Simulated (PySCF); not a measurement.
**Atomic calculation for As⁻**

- system: As⁻, configuration 1s2 2s2 2p6 3s2 3p6 3d10 4s2 4p4, multiplicity 3.
- method: unrestricted PBE0, x2c-TZVPPall plus 1 even-tempered diffuse shell per l, spin-free X2C-1e, Gaussian nucleus (PySCF)

Key numbers:

| quantity | value |
| --- | --- |
| outcome | converged; a filled orbital lies above zero |
| total energy | −2260.4600 hartree |
| ⟨S²⟩ | 2.009 |
| ⟨L²⟩ | 2.03 |
| SCF iterations | 8 |
| hardware | 1 CPU thread, shared host |
| CPU time | 1.4 s (integrals apart) |

Remarks:

The highest filled orbital (4p, 0.991 eV) lies above zero. That is common for anions, where the functional's self-interaction leaves the outer electrons unbound; only the finite basis holds them, so such levels depend on it.

The input:
```python
from pyscf import gto, scf, dft, mp, cc
import basis_set_exchange as bse
mol = gto.M(atom="As 0 0 0", charge=-1, spin=2, symmetry="D2h",
            basis=gto.basis.parse(bse.get_basis("x2c-TZVPPall", elements=["As"], fmt="nwchem", augment_diffuse=1)),
            nucmod="G")
mf = dft.UKS(mol, xc="PBE0").sfx2c1e()
mf.irrep_nelec = {'Ag': (6, 6), 'B1g': (1, 1), 'B2g': (1, 1), 'B3g': (1, 1), 'B1u': (3, 2), 'B2u': (3, 3), 'B3u': (3, 2)}
mf.kernel()
```

The script is an equivalent of what the driver set up; the driver started from orbitals of its own, so the log can be shorter than this script's would be, and it computed the properties (radii, ⟨L²⟩, response) afterwards. It held the occupations shell by shell, which the script's counts by irreducible representation don't always enforce.

The program's output (extracts):
```
damping factor = 0
level_shift factor = 0
DIIS = <class 'pyscf.scf.diis.CDIIS'>
diis_start_cycle = 1
diis_space = 10
diis_damp = 0
SCF conv_tol = 1e-09
SCF conv_tol_grad = None
number electrons alpha = 18  beta = 16
XC functionals = PBE0
    C. Adamo and V. Barone.,  J. Chem. Phys. 110, 6158 (1999)
    M. Ernzerhof and G. E. Scuseria.,  J. Chem. Phys. 110, 5029 (1999)
cycle= 1 E= -2260.45846303642  delta_E= -0.00903  |g|= 0.103  |ddm|= 0.157
cycle= 2 E= -2260.45901459925  delta_E= -0.000552  |g|= 0.0894  |ddm|= 0.0798
cycle= 3 E= -2260.45988803948  delta_E= -0.000873  |g|= 0.00673  |ddm|= 0.0316
cycle= 4 E= -2260.45993264801  delta_E= -4.46e-05  |g|= 0.00298  |ddm|= 0.0188
cycle= 5 E= -2260.4599535657  delta_E= -2.09e-05  |g|= 0.000521  |ddm|= 0.0142
cycle= 6 E= -2260.45995531323  delta_E= -1.75e-06  |g|= 5.18e-05  |ddm|= 0.00587
cycle= 7 E= -2260.45995532451  delta_E= -1.13e-08  |g|= 4.42e-06  |ddm|= 0.000466
cycle= 8 E= -2260.45995532453  delta_E= -2.27e-11  |g|= 4.77e-07  |ddm|= 1.4e-05
converged SCF energy = -2260.45995532453  <S^2> = 2.0089931  2S+1 = 3.0059894
```

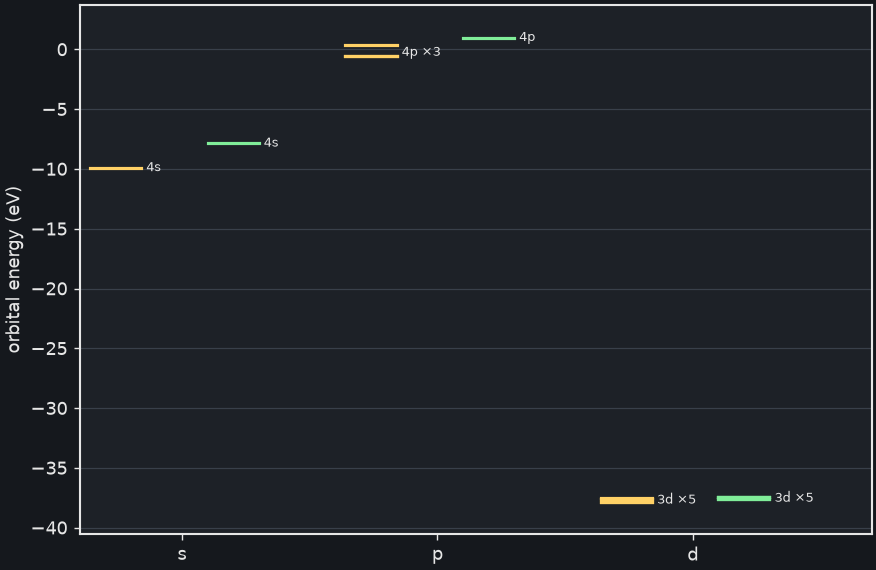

Figure 1. Orbital energies of the mean field, from the top down to −37.8 eV, by angular momentum, α spin at the left of each column and β at the right; ×n counts the orbitals under one label. The highest filled orbital is 4p β at 0.991 eV, the lowest empty one p β at 2.98 eV. A filled level above zero isn't a property of the atom (see the remarks).
